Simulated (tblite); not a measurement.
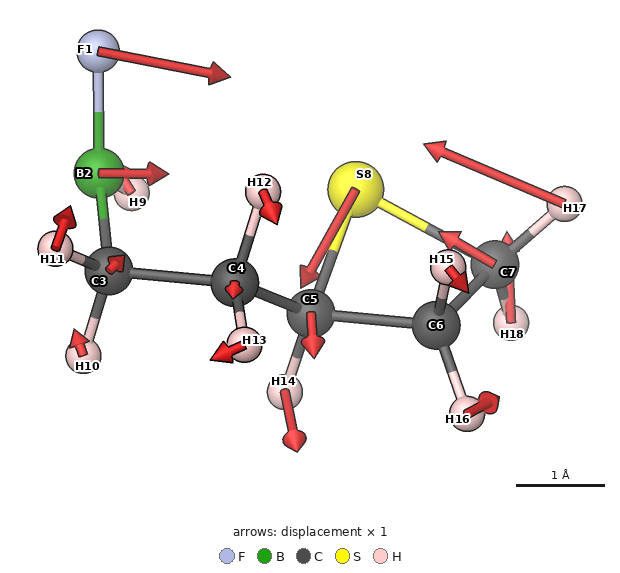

A relaxation of C5H10BFS. The starting structure is drawn; red arrows show the displacements, at their true length. The two geometries are superimposed by the best rigid fit.

Style: ball-and-stick. Shown from a free direction.

Level of theory: GFN2-xTB geometry optimisation, gas phase (tblite). 

Q: Describe the change and its energy.

A: The atom that moves furthest after the best rigid fit is H17 (1.78 Å). Largest moves by element: H 1.78 Å, F 1.60 Å, S 1.36 Å, B 0.86 Å, C 0.77 Å. Some distances before and after: B2–S8 3.007 → 2.106 Å, C3–S8 3.425 → 2.793 Å, F1–B2 1.467 → 1.370 Å, C5–S8 1.801 → 1.855 Å. New bonds form: B2–S8 (3.01 → 2.11 Å). Bond angles that change, for instance: C7–C6–H15 107.3° → 114.7°, C4–C5–C6 109.0° → 115.8°, H17–C7–H18 116.8° → 110.6°. Groups turn about C6–C7 by about 50°, C4–C5 by about 50°, C5–C6 by about 45°. The energy falls by 31.3 kcal/mol in 137 geometry steps.

Run time: the GFN2-xTB geometry optimisation behind this (18 atoms in its input) took 3.1 s of wall time on one thread of Intel Xeon at 2.5 GHz, with a peak memory of 0.18 GiB. The host was shared with other jobs, which can slow a run.
